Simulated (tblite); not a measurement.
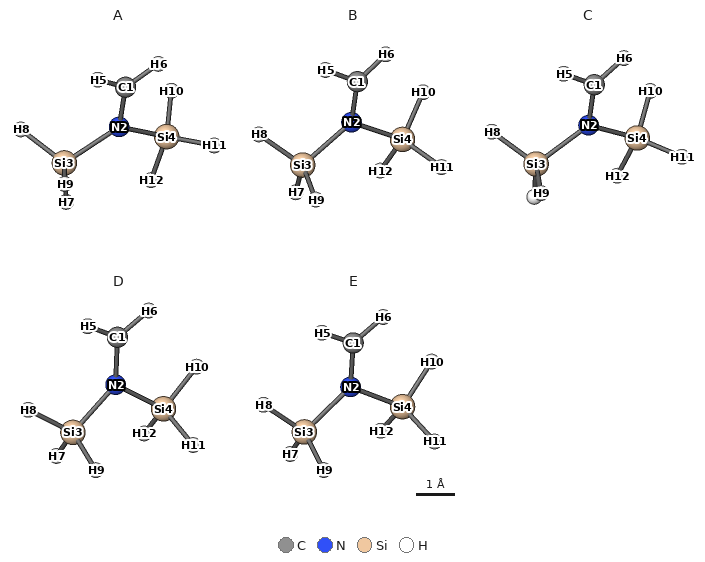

5 geometries from one relaxation of CH8NSi2 (multiplicity 2), in shuffled order. A ball-and-stick model, seen at a tilt.

These are results of GFN2-xTB geometry optimisation, gas phase (tblite 0.8.0), not measurements. 

**Order the frames from highest to lowest energy.**

D, E, B, C, A. They are steps 0, 19, 39, 44, 65, at +0.507 eV, +0.075 eV, +0.038 eV, +0.019 eV relative to the last. The largest moves after the best rigid fit, 1.08 Å, are those of H9 and H11. By element the largest moves are H 1.08 Å, C 0.51 Å, N 0.26 Å, Si 0.25 Å. Near-neighbour distances that change, for instance: Si3–Si4 2.769 → 3.128 Å, C1–N2 1.470 → 1.369 Å, N2–Si4 1.700 → 1.751 Å, Si4–H12 1.499 → 1.456 Å. Among the angles between lasting bonds that change: Si3–N2–Si4 107.9° → 126.6°, C1–N2–Si4 125.4° → 116.7°, C1–N2–Si3 124.2° → 116.7°. Among other motions, groups turn about N2–Si3 by about 45°, N2–Si4 by about 45°. Over 65 geometry steps the energy falls by 0.507 eV. Cost: 0.26 s on 1 thread of Arm Neoverse V2 (shared host).
